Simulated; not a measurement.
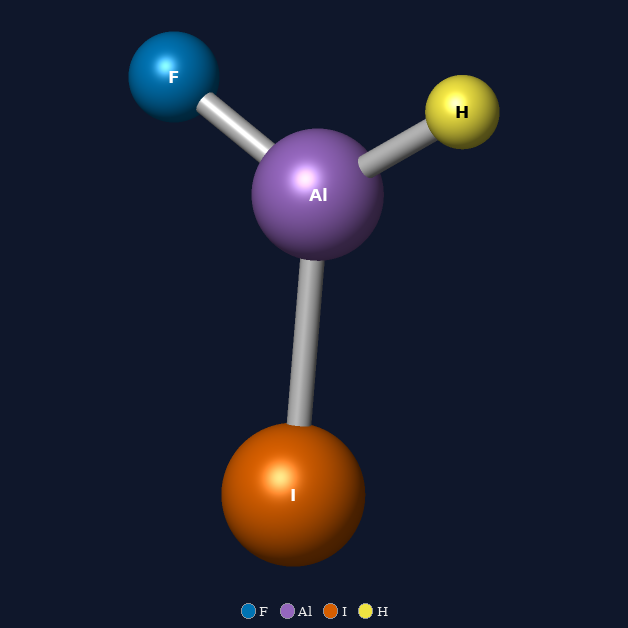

Ball-and-stick drawing of a structure.

The computed structure is the end point of a PBE0-D4/def2-TZVP optimisation. No frequency run is at hand to confirm it as a minimum.

What is the molecular formula?

AlFHI, 4 atoms: 1 aluminium, 1 fluorine, 1 hydrogen and 1 iodine.

Give the symmetry (Schoenflies symbol).

Cs.

How many bonds of each kind are drawn?

1 Al–F, 1 Al–I, 1 Al–H. Sticks follow a distance rule.

How many atoms are distinct by symmetry?

4: 1 F, 1 Al, 1 I, 1 H.

More results for the same structure follow; atom numbers are the same in all pictures, views and colours differ.

### Dipole moment

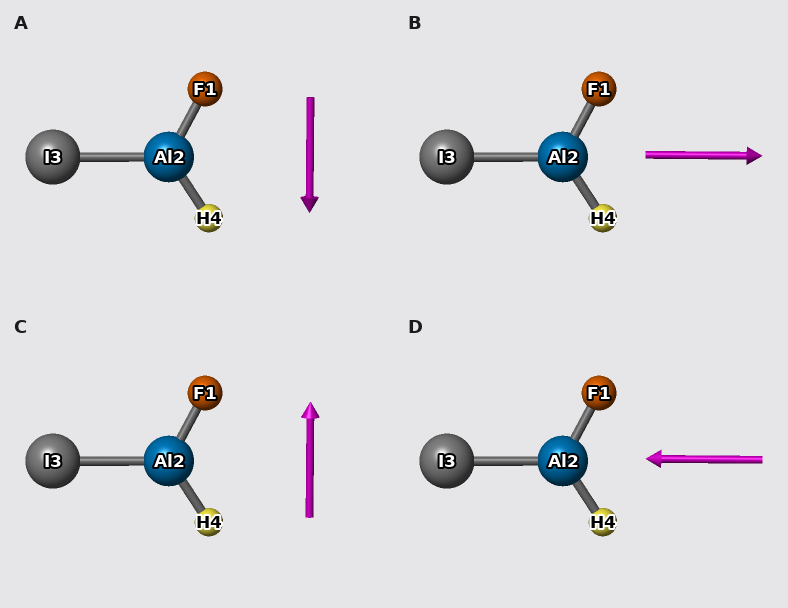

The same molecule four times, each with an arrow. No frequency run is at hand to confirm it as a minimum. Method: RKS PBE0-D4/def2-TZVP, core potentials on I.

Which arrow points along the dipole moment, from the negative to the positive end?

A. The dipole moment is 1.13 D; it points from the side of F1 to the side of H4 (the outermost atoms at the two ends).

### Electronic properties

No frequency run is at hand to confirm it as a minimum. Method: RKS PBE0-D4/def2-TZVPP, core potentials on I.

Computed properties:

- HOMO energy (Kohn–Sham orbital): −8.08 eV
- LUMO energy (Kohn–Sham orbital): −1.44 eV
- HOMO–LUMO gap: 6.64 eV

### Charges

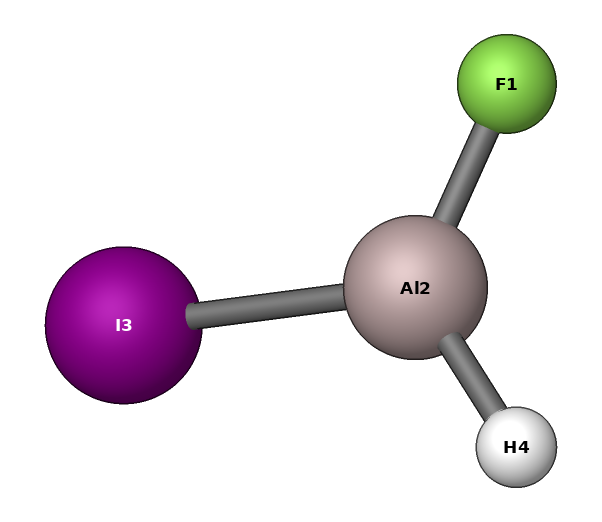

The questions are on Mulliken charges. No frequency run is at hand to confirm it as a minimum. Level of theory: RKS PBE0-D4/def2-TZVP, core potentials on I.

Give the Mulliken charges atom by atom.

```
atom  value (e)
  F1      −0.33
 Al2       0.58
  I3      −0.19
  H4      −0.06
```

Mulliken values depend strongly on the basis set and can even reverse the polarity of a bond.

Wall time of the runs with 4 atoms in the input: PBE0-D4/def2-TZVPP, 2 s; PBE0-D4/def2-TZVP, 14 s. They ran on 2 threads of Arm Neoverse V1. Launch command: `dft run in.yaml --threads 2 --pin off --events-out ev --progress --plain --max-ram 4352MiB`. This isn't a like-for-like benchmark. The hosts were shared, so the times are rough. The program was a development build.
